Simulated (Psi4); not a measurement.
**Run report: BNH₄SO₃, interaction calculation (part 1 of 2)**

BNH₄SO₃, computed with MP2/3-21G, RHF (Psi4 1.11).

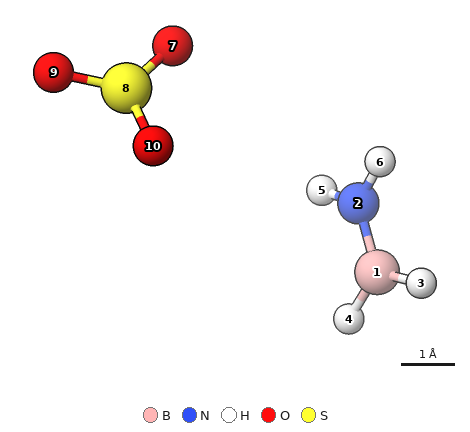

*The input geometry (ball-and-stick view, seen at a tilt; atoms are numbered from 1 in the order of the input).*

Bond lengths as drawn: B–H 1.20 Å, B–N 1.38 Å, H–N 1.01 Å and O–S 1.42 Å.

**Key numbers**

```json
{"quantity": "outcome", "value": "converged"}
{"quantity": "basis functions", "value": "66"}
{"quantity": "hardware", "value": "1 thread of Intel Xeon (Granite Rapids), 64 GiB of memory available, shared host"}
{"quantity": "wall time", "value": "5.7 s"}
{"quantity": "peak memory", "value": "0.24 GiB"}
```

**The input (bh4no3s.py)**
```python
import psi4

psi4.set_memory(1600000000)
psi4.set_num_threads(1)
psi4.core.set_output_file('bh4no3s.out', False)

molecule = psi4.geometry("""
0 1
B     -0.135220    -0.668970    -0.017930
N      0.139080     0.688030     0.018470
H      0.218780    -1.357370     0.895170
H     -0.719020    -1.118070    -0.961530
H     -0.128620     1.324330    -0.713130
H      0.624980     1.132030     0.778970
--
0 1
O     -2.848960     4.413280     2.796770
S     -4.171850     3.972390     3.053360
O     -5.266410     4.844350     2.823610
O     -4.399830     2.660570     3.540910
symmetry c1
no_reorient
no_com
""")

psi4.set_options({
    'basis': '3-21G',
    'freeze_core': 'true',
})

E = psi4.energy("mp2", bsse_type='cp')
print(f'mp2 energy: {E:.10f} Eh')
```

Launch command:
```bash
python bh4no3s.py
```

**The program's output**
```
Psi4 1.11 release

    SCF Algorithm Type (re)set to DF.

   => Loading Basis Set <=

    Name: 3-21G
    Role: ORBITAL
    Keyword: BASIS

         ---------------------------------------------------------
                                   SCF
                              RHF Reference
                        1 Threads,   1525 MiB Core
         ---------------------------------------------------------

  ==> Geometry <==

    Molecular point group: c1
    Full point group: C1

    Geometry (in Bohr), charge = 0, multiplicity = 1:

       Center              X                  Y                   Z               Mass
    ------------   -----------------  -----------------  -----------------  -----------------
      Gh(B)          -0.255528766684    -1.264170086148    -0.033882789430    11.009305360000
      Gh(N)           0.262823109529     1.300188266099     0.034903241537    14.003074004430
      Gh(H)           0.413434281728    -2.565057550913     1.691626135726     1.007825032230
      Gh(H)          -1.358750878727    -2.112846089091    -1.817028361411     1.007825032230
      Gh(H)          -0.243056574256     2.502620999728    -1.347620391848     1.007825032230
      Gh(H)           1.181041033889     2.139226665802     1.472039959948     1.007825032230
         O           -5.383754142384     8.339890514960     5.285129335897    15.994914619570
         S           -7.883653936491     7.506729163507     5.770014162428    31.972071174400
         O           -9.952072564372     9.154494755862     5.335849585104    15.994914619570
         O           -8.314473698573     5.027748637609     6.691350134895    15.994914619570

  Running in c1 symmetry.

  Rotational constants: A =      0.20266  B =      0.00488  C =      0.00482 [cm^-1]
  Rotational constants: A =   6075.61210  B =    146.26599  C =    144.53548 [MHz]
  Nuclear repulsion =  184.674426101677852

  Charge       = 0
  Multiplicity = 1
  Electrons    = 40
  Nalpha       = 20
  Nbeta        = 20

  ==> Algorithm <==

  SCF Algorithm Type is DF.
  DIIS enabled.
  MOM disabled.
  Fractional occupation disabled.
  Guess Type is SAD.
  Energy threshold   = 1.00e-08
  Density threshold  = 1.00e-08
  Integral threshold = 1.00e-12

  ==> Primary Basis <==

  Basis Set: 3-21G
    Blend: 3-21G
    Number of shells: 40
    Number of basis functions: 66
    Number of Cartesian functions: 66
    Spherical Harmonics?: false
    Max angular momentum: 1

   => Loading Basis Set <=

    Name: (3-21G AUX)
    Role: JKFIT
    Keyword: DF_BASIS_SCF

  ==> Integral Setup <==

  DFHelper Memory: AOs need 0.021 GiB; user supplied 1.118 GiB.
  SCF_SUBTYPE=INCORE selected. In-core MEM_DF algorithm will be used.
  Using in-core AOs.

  ==> MemDFJK: Density-Fitted J/K Matrices <==

    J tasked:                   Yes
    K tasked:                   Yes
    wK tasked:                   No
    Memory [MiB]:              1144
    Algorithm:                 Core
    Schwarz Cutoff:           1E-12
    Mask sparsity (%):      28.0533
    Fitting Condition:        1E-10

   => Auxiliary Basis Set <=

  Basis Set: (3-21G AUX)
    Blend: DEF2-UNIVERSAL-JKFIT
    Number of shells: 187
    Number of basis functions: 696
    Number of Cartesian functions: 696
    Spherical Harmonics?: false
    Max angular momentum: 4

  Minimum eigenvalue in the overlap matrix is 3.4871684053E-02.
  Reciprocal condition number of the overlap matrix is 8.8592090603E-03.
    Using symmetric orthogonalization.

  ==> Pre-Iterations <==

  SCF Guess: Superposition of Atomic Densities via on-the-fly atomic UHF (no occupation information).

   -------------------------
    Irrep   Nso     Nmo
   -------------------------
     A         66      66
   -------------------------
    Total      66      66
   -------------------------

  ==> Iterations <==

                           Total Energy        Delta E     RMS |[F,P]|

   @DF-RHF iter SAD:  -618.85692359613620   -6.18857e+02   0.00000e+00
   @DF-RHF iter   1:  -618.31971689875502    5.37207e-01   1.02768e-02 DIIS/ADIIS
   @DF-RHF iter   2:  -618.48949678708686   -1.69780e-01   6.34067e-03 DIIS/ADIIS
   @DF-RHF iter   3:  -618.55080131775742   -6.13045e-02   5.52712e-04 DIIS/ADIIS
   @DF-RHF iter   4:  -618.55188695766287   -1.08564e-03   1.52416e-04 DIIS/ADIIS
   @DF-RHF iter   5:  -618.55202028054089   -1.33323e-04   3.91564e-05 DIIS
   @DF-RHF iter   6:  -618.55202898678863   -8.70625e-06   6.87747e-06 DIIS
   @DF-RHF iter   7:  -618.55202919503313   -2.08245e-07   2.88926e-06 DIIS
   @DF-RHF iter   8:  -618.55202921042883   -1.53957e-08   7.93588e-07 DIIS
   @DF-RHF iter   9:  -618.55202921305101   -2.62219e-09   9.00765e-08 DIIS
   @DF-RHF iter  10:  -618.55202921309956   -4.85443e-11   1.23005e-08 DIIS
   @DF-RHF iter  11:  -618.55202921310092   -1.36424e-12   4.16194e-09 DIIS
  Energy and wave function converged.

  ==> Post-Iterations <==

    Orbital Energies [Eh]
    ---------------------

    Doubly Occupied:

       1A    -91.687615     2A    -20.554676     3A    -20.554623
       4A    -20.554589     5A     -9.283802     6A     -6.959253
       7A     -6.959246     8A     -6.953568     9A     -1.646621
      10A     -1.471506    11A     -1.471378    12A     -0.867047
      13A     -0.784708    14A     -0.744984    15A     -0.744932
      16A     -0.577473    17A     -0.577449    18A     -0.544845
      19A     -0.544783    20A     -0.543603

    Virtual:

      21A      0.014276    22A      0.109794    23A      0.144849
      24A      0.245367    25A      0.272397    26A      0.300791
      27A      0.357461    28A      0.357730    29A      0.397793
      30A      0.411593    31A      0.498155    32A      0.522047
      33A      0.524612    34A      0.611089    35A      0.690292
      36A      0.690451    37A      0.767804    38A      0.781102
      39A      1.013176    40A      1.055374    41A      1.320516
      42A      1.695825    43A      1.695927    44A      1.787743
      45A      1.803471    46A      1.803710    47A      1.809785
      48A      1.829879    49A      1.879020    50A      1.879216
      51A      1.922516    52A      1.946877    53A      2.218150
      54A      2.445576    55A      2.591701    56A      2.594833
      57A      2.827465    58A      3.112097    59A      3.179629
      60A      3.180099    61A      3.627624    62A      4.775403
      63A      5.088980    64A      5.118412    65A     12.157552
      66A     25.358326

    Final Occupation by Irrep:
              A
    DOCC [    20 ]
    NA   [    20 ]
    NB   [    20 ]

  @DF-RHF Final Energy:  -618.55202921310092

   => Energetics <=

    Nuclear Repulsion Energy =            184.6744261016778523
    One-Electron Energy =               -1218.3995122750966402
    Two-Electron Energy =                 415.1730569603178083
    Total Energy =                       -618.5520292131009228

Computation Completed

Properties will be evaluated at   0.000000,   0.000000,   0.000000 [a0]

Properties computed using the SCF density matrix

 Multipole Moments:

 ------------------------------------------------------------------------------------
     Multipole            Electronic (a.u.)      Nuclear  (a.u.)        Total (a.u.)
 ------------------------------------------------------------------------------------

 L = 1.  Multiply by 2.5417464519 to convert [e a0] to [Debye]
 Dipole X            :        315.3404416         -315.3408662           -0.0004246
 Dipole Y            :       -300.2858461          300.2847379           -0.0011082
 Dipole Z            :       -230.8198368          230.8188590           -0.0009778
 Magnitude           :                                                    0.0015377

 ------------------------------------------------------------------------------------

	total time  =          1 seconds =       0.02 minutes

  //>>>>>>>>>>>>>>>>>>>>>>>>>>>>>>>>>>>//
  //               DFMP2               //
  //<<<<<<<<<<<<<<<<<<<<<<<<<<<<<<<<<<<//

   => Loading Basis Set <=

    Name: (3-21G AUX)
    Role: RIFIT
    Keyword: DF_BASIS_MP2

	 --------------------------------------------------------
	                          DF-MP2
	      2nd-Order Density-Fitted Moller-Plesset Theory
	              RMP2 Wavefunction,   1 Threads

	 --------------------------------------------------------

   => Auxiliary Basis Set <=

  Basis Set: (3-21G AUX)
    Blend: DEF2-SVP-RI
    Number of shells: 124
    Number of basis functions: 358
    Number of Cartesian functions: 408
    Spherical Harmonics?: true
    Max angular momentum: 3

	 --------------------------------------------------------
	                 NBF =    66, NAUX =   358
	 --------------------------------------------------------
	   CLASS    FOCC     OCC    AOCC    AVIR     VIR    FVIR
	   PAIRS       8      20      12      46      46       0
	 --------------------------------------------------------

	-----------------------------------------------------------
	 ==================> DF-MP2 Energies <====================
	-----------------------------------------------------------
	 Reference Energy          =    -618.5520292131009228 [Eh]
	 Singles Energy            =      -0.0000000000000000 [Eh]
	 Same-Spin Energy          =      -0.1314845173338654 [Eh]
	 Opposite-Spin Energy      =      -0.3368168232657647 [Eh]
	 Correlation Energy        =      -0.4683013405996301 [Eh]
	 Total Energy              =    -619.0203305537005463 [Eh]
	-----------------------------------------------------------
	 ================> DF-SCS-MP2 Energies <==================
	-----------------------------------------------------------
	 SCS Same-Spin Scale       =       0.3333333333333333 [-]
	 SCS Opposite-Spin Scale   =       1.2000000000000000 [-]
	 SCS Same-Spin Energy      =      -0.0438281724446218 [Eh]
	 SCS Opposite-Spin Energy  =      -0.4041801879189176 [Eh]
	 SCS Correlation Energy    =      -0.4480083603635394 [Eh]
	 SCS Total Energy          =    -619.0000375734645104 [Eh]
	-----------------------------------------------------------

	total time  =          0 seconds =       0.00 minutes

    Psi4 run time: 0:00:01.10

    -----------------------------------------------------------------------
                               Psi4 1.11 release

    h
    h
    h

    -----------------------------------------------------------------------

    Memory:     1.5 GiB
    Threads:    1
                ecpint, einsums, f̶o̶r̶t̶e̶, gauxc, gcp, g̶d̶m̶a̶, geometric, g̶p̶u̶_̶d̶f̶c̶c̶,
                i̶n̶t̶e̶g̶r̶a̶t̶o̶r̶x̶x̶, i̶p̶i̶, libefp, m̶d̶i̶, m̶p̶2̶d̶, m̶r̶c̶c̶, ooo,
                o̶p̶e̶n̶f̶e̶r̶m̶i̶o̶n̶p̶s̶i̶4̶, pcmsolver, p̶s̶i̶4̶f̶o̶c̶k̶c̶i̶, p̶s̶i̶x̶a̶s̶,
                p̶y̶e̶i̶n̶s̶u̶m̶s̶, r̶e̶s̶p̶, s̶i̶m̶i̶n̶t̶, s̶n̶s̶m̶p̶2̶,
                v̶2̶r̶d̶m̶_̶c̶a̶s̶s̶c̶f̶

    SCF Algorithm Type (re)set to DF.

  ==> Geometry <==

    Molecular point group: c1
    Full point group: C1

    Geometry (in Bohr), charge = 0, multiplicity = 1:
```
